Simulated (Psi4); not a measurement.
Run report: CH₂F₂, single-point calculation

System: CH₂F₂, SMILES FCF.
Method: PBE/def2-SVPD, RKS (Psi4 1.11).

The geometry comes from this level: PBE0-D4/def2-TZVP.

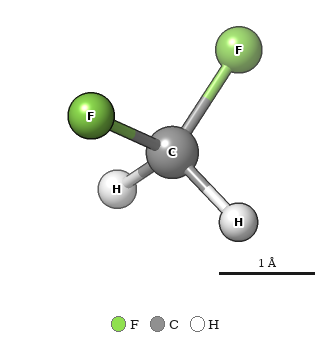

Figure 1. The structure as given in the input (ball-and-stick view, seen at a tilt).

## Key numbers

- outcome: converged
- total energy: −238.582385 hartree
- basis functions: 82
- HOMO: −8.20 eV
- LUMO: 0.14 eV
- dipole moment: 1.82 D
- hardware: 1 thread of Intel Xeon (Granite Rapids), 176 GiB of memory available, shared host
- wall time: 3.3 s
- peak memory: 0.46 GiB

## Input file (job.dat)
```
memory 1600 mb

molecule {
  F     -1.073300     0.191200     0.698300
  C      0.010100    -0.016900    -0.082300
  F      1.090500    -0.179200     0.713200
  H     -0.142700    -0.932900    -0.659500
  H      0.165300     0.864200    -0.711100
  symmetry c1
}

set {
  basis def2-SVPD
  scf_type df
  guess sad
}

e = energy("pbe")
print_variables()
```

Command:
```bash
psi4 -n 1 job.dat job.out
```

## What the program printed
```
Psi4 1.11 release

   => Loading Basis Set <=

    Name: DEF2-SVPD
    Role: ORBITAL
    Keyword: BASIS

         ---------------------------------------------------------
                                   SCF
                              RKS Reference
                        1 Threads,   1525 MiB Core
         ---------------------------------------------------------

  ==> Geometry <==

    Molecular point group: c1
    Full point group: C1

    Geometry (in Angstrom), charge = 0, multiplicity = 1:

       Center              X                  Y                   Z               Mass
    ------------   -----------------  -----------------  -----------------  -----------------
         F           -1.082350704635     0.192047042128     0.228271803451    18.998403162730
         C            0.001049295365    -0.016052957872    -0.552328196549    12.000000000000
         F            1.081449295365    -0.178352957872     0.243171803451    18.998403162730
         H           -0.151750704635    -0.932052957872    -1.129528196549     1.007825032230
         H            0.156249295365     0.865047042128    -1.181128196549     1.007825032230

  Running in c1 symmetry.

  Rotational constants: A =      1.66146  B =      0.35522  C =      0.31074 [cm^-1]
  Rotational constants: A =  49809.34438  B =  10649.09100  C =   9315.63596 [MHz]
  Nuclear repulsion =   77.468210530799951

  Charge       = 0
  Multiplicity = 1
  Electrons    = 26
  Nalpha       = 13
  Nbeta        = 13

  ==> Algorithm <==

  SCF Algorithm Type is DF.
  DIIS enabled.
  MOM disabled.
  Fractional occupation disabled.
  Guess Type is SAD.
  Energy threshold   = 1.00e-06
  Density threshold  = 1.00e-06
  Integral threshold = 1.00e-12

  ==> Primary Basis <==

  Basis Set: DEF2-SVPD
    Blend: DEF2-SVPD
    Number of shells: 34
    Number of basis functions: 82
    Number of Cartesian functions: 88
    Spherical Harmonics?: true
    Max angular momentum: 2

  ==> DFT Potential <==

   => LibXC <=

    Version 7.1.2

   => Composite Functional: PBE <=

    PBE GGA Exchange-Correlation Functional

    Deriv               =              1
    GGA                 =           TRUE
    Meta                =          FALSE

    Exchange Hybrid     =          FALSE
    MP2 Hybrid          =          FALSE

   => Exchange Functionals <=

    1.0000     XC_GGA_X_PBE

   => Correlation Functionals <=

    1.0000     XC_GGA_C_PBE

   => LibXC Density Thresholds  <==

    XC_GGA_C_PBE:  1.00E-12
    XC_GGA_X_PBE:  1.00E-15

   => Molecular Quadrature <=

    Radial Scheme          =       TREUTLER
    Pruning Scheme         =           NONE
    Nuclear Scheme         =       TREUTLER

    Blocking Scheme        =         OCTREE
    BS radius alpha        =              1
    Pruning alpha          =              1
    Radial Points          =             75
    Spherical Points       =            302
    Total Points           =         109848
    Total Blocks           =            877
    Max Points             =            256
    Max Functions          =             81
    Weights Tolerance      =       1.00E-15

   => Loading Basis Set <=

    Name: (DEF2-SVPD AUX)
    Role: JKFIT
    Keyword: DF_BASIS_SCF

  ==> Integral Setup <==

  DFHelper Memory: AOs need 0.015 GiB; user supplied 0.868 GiB.
  SCF_SUBTYPE=INCORE selected. In-core MEM_DF algorithm will be used.
  Using in-core AOs.

  ==> MemDFJK: Density-Fitted J/K Matrices <==

    J tasked:                   Yes
    K tasked:                    No
    wK tasked:                   No
    Memory [MiB]:               888
    Algorithm:                 Core
    Schwarz Cutoff:           1E-12
    Mask sparsity (%):       0.0297
    Fitting Condition:        1E-10

   => Auxiliary Basis Set <=

  Basis Set: (DEF2-SVPD AUX)
    Blend: DEF2-UNIVERSAL-JKFIT
    Number of shells: 87
    Number of basis functions: 265
    Number of Cartesian functions: 315
    Spherical Harmonics?: true
    Max angular momentum: 4

  Cached 100.0% of DFT collocation blocks in 0.250 [GiB].

  Minimum eigenvalue in the overlap matrix is 6.3210299689E-04.
  Reciprocal condition number of the overlap matrix is 8.3197798524E-05.
    Using symmetric orthogonalization.

  ==> Pre-Iterations <==

  SCF Guess: Superposition of Atomic Densities via on-the-fly atomic UHF (no occupation information).

   -------------------------
    Irrep   Nso     Nmo
   -------------------------
     A         82      82
   -------------------------
    Total      82      82
   -------------------------

  ==> Iterations <==

                           Total Energy        Delta E     RMS |[F,P]|

   @DF-RKS iter SAD:  -238.35306114977328   -2.38353e+02   0.00000e+00
   @DF-RKS iter   1:  -238.50660652810575   -1.53545e-01   5.10601e-03 ADIIS/DIIS
   @DF-RKS iter   2:  -238.45247152473220    5.41350e-02   7.07912e-03 ADIIS/DIIS
   @DF-RKS iter   3:  -238.57964667860219   -1.27175e-01   1.03096e-03 ADIIS/DIIS
   @DF-RKS iter   4:  -238.58200316148785   -2.35648e-03   3.86859e-04 ADIIS/DIIS
   @DF-RKS iter   5:  -238.58238270288223   -3.79541e-04   2.88343e-05 DIIS
   @DF-RKS iter   6:  -238.58238492508303   -2.22220e-06   5.06789e-06 DIIS
   @DF-RKS iter   7:  -238.58238498126320   -5.61802e-08   8.50828e-07 DIIS
  Energy and wave function converged.

  ==> Post-Iterations <==

   Electrons on quadrature grid:
      Ntotal   =   26.0000100621 ; deviation = 1.006e-05

    Orbital Energies [Eh]
    ---------------------

    Doubly Occupied:

       1A    -24.291782     2A    -24.291756     3A    -10.058642
       4A     -1.151485     5A     -1.092565     6A     -0.639894
       7A     -0.501692     8A     -0.500503     9A     -0.500487
      10A     -0.373205    11A     -0.370007    12A     -0.356124
      13A     -0.301500

    Virtual:

      14A      0.005268    15A      0.034830    16A      0.051409
      17A      0.057245    18A      0.104405    19A      0.129701
      20A      0.141431    21A      0.143008    22A      0.143773
      23A      0.169883    24A      0.203630    25A      0.233142
      26A      0.268616    27A      0.280857    28A      0.284559
      29A      0.285482    30A      0.318192    31A      0.369800
      32A      0.374224    33A      0.389936    34A      0.398960
      35A      0.407792    36A      0.482626    37A      0.489349
      38A      0.582916    39A      0.593893    40A      0.615199
      41A      0.643072    42A      0.689357    43A      0.712772
      44A      0.719426    45A      0.727418    46A      0.759425
      47A      0.761969    48A      0.853945    49A      0.929226
      50A      0.932902    51A      0.940364    52A      1.006622
      53A      1.023992    54A      1.428143    55A      1.449140
      56A      1.532934    57A      1.558691    58A      1.603358
      59A      1.654542    60A      1.671508    61A      1.851734
      62A      1.885475    63A      1.945109    64A      1.949960
      65A      1.978826    66A      2.098739    67A      2.166447
      68A      2.174610    69A      2.265532    70A      2.309058
      71A      2.744821    72A      2.875988    73A      3.205144
      74A      3.227049    75A      3.242967    76A      3.269515
      77A      3.277581    78A      3.326398    79A      3.428055
      80A      3.509981    81A      3.708712    82A      3.826438

    Final Occupation by Irrep:
              A
    DOCC [    13 ]
    NA   [    13 ]
    NB   [    13 ]

  @DF-RKS Final Energy:  -238.58238498126320

   => Energetics <=

    Nuclear Repulsion Energy =             77.4682105307999507
    One-Electron Energy =                -484.1366132668184719
    Two-Electron Energy =                 194.8700476324374904
    DFT Exchange-Correlation Energy =     -26.7840298776821939
    Empirical Dispersion Energy =           0.0000000000000000
    VV10 Nonlocal Energy =                  0.0000000000000000
    Total Energy =                       -238.5823849812632034

Computation Completed

Properties will be evaluated at   0.000000,   0.000000,   0.000000 [a0]

Properties computed using the SCF density matrix

 Multipole Moments:

 ------------------------------------------------------------------------------------
     Multipole            Electronic (a.u.)      Nuclear  (a.u.)        Total (a.u.)
 ------------------------------------------------------------------------------------

 L = 1.  Multiply by 2.5417464519 to convert [e a0] to [Debye]
 Dipole X            :         -0.0037159            0.0050676            0.0013517
 Dipole Y            :          0.0549270           -0.0757344           -0.0208074
 Dipole Z            :          1.8955452           -2.6109082           -0.7153630
 Magnitude           :                                                    0.7156668

 ------------------------------------------------------------------------------------

	total time  =          2 seconds =       0.03 minutes

  Variable Map:
  ----------------------------------------------------------------------------
  "CURRENT ENERGY"              =>    -238.582384981263
  "CURRENT REFERENCE ENERGY"    =>    -238.582384981263
  "DD SOLVATION ENERGY"         =>       0.000000000000
  "DFT FUNCTIONAL TOTAL ENERGY" =>    -238.582384981263
  "DFT TOTAL ENERGY"            =>    -238.582384981263
  "DFT VV10 ENERGY"             =>       0.000000000000
  "DFT XC ENERGY"               =>     -26.784029877682
  "GRID ELECTRONS ALPHA"        =>      13.000005031069
  "GRID ELECTRONS BETA"         =>      13.000005031069
  "GRID ELECTRONS TOTAL"        =>      26.000010062138
  "NUCLEAR REPULSION ENERGY"    =>      77.468210530800
  "ONE-ELECTRON ENERGY"         =>    -484.136613266818
  "PCM POLARIZATION ENERGY"     =>       0.000000000000
  "PE ENERGY"                   =>       0.000000000000
  "SCF ITERATION ENERGY"        =>    -238.582384981263
  "SCF ITERATIONS"              =>       7.000000000000
  "SCF TOTAL ENERGY"            =>    -238.582384981263
  "TWO-ELECTRON ENERGY"         =>     194.870047632437
  "XC GRID RADIAL POINTS"       =>      75.000000000000
  "XC GRID SPHERICAL POINTS"    =>     302.000000000000
  "XC GRID TOTAL POINTS"        =>  109848.000000000000

  Array Variable Map:
  ----------------------------------------------------------------------------
  "CURRENT DIPOLE"              =>       0.001351735875 ... -0.715362988749 1 by 3
  "SCF DIPOLE"                  =>       0.001351735875 ... -0.715362988749 1 by 3
  "SCF TOTAL ENERGIES"          =>    -238.353061149773 ... -238.582384981263 1 by 8

    Psi4 run time: 0:00:02.25
```

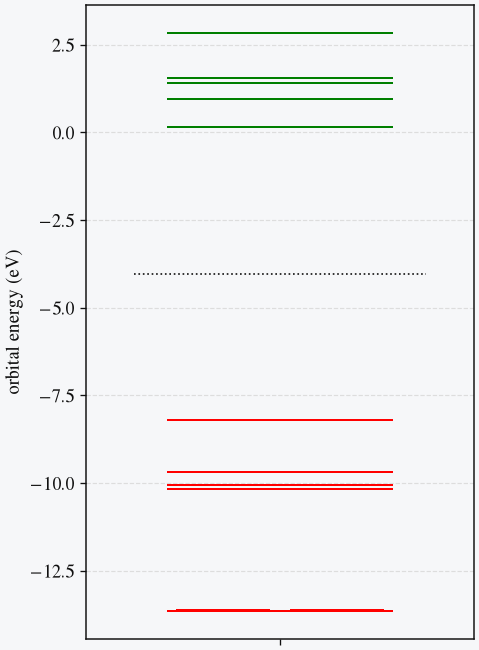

Figure 2. Orbital energies near the frontier; the dotted line parts filled from empty levels, and levels within 0.02 eV of each other stand side by side. Highest filled −8.20 eV, lowest empty 0.14 eV, 8.34 eV apart.
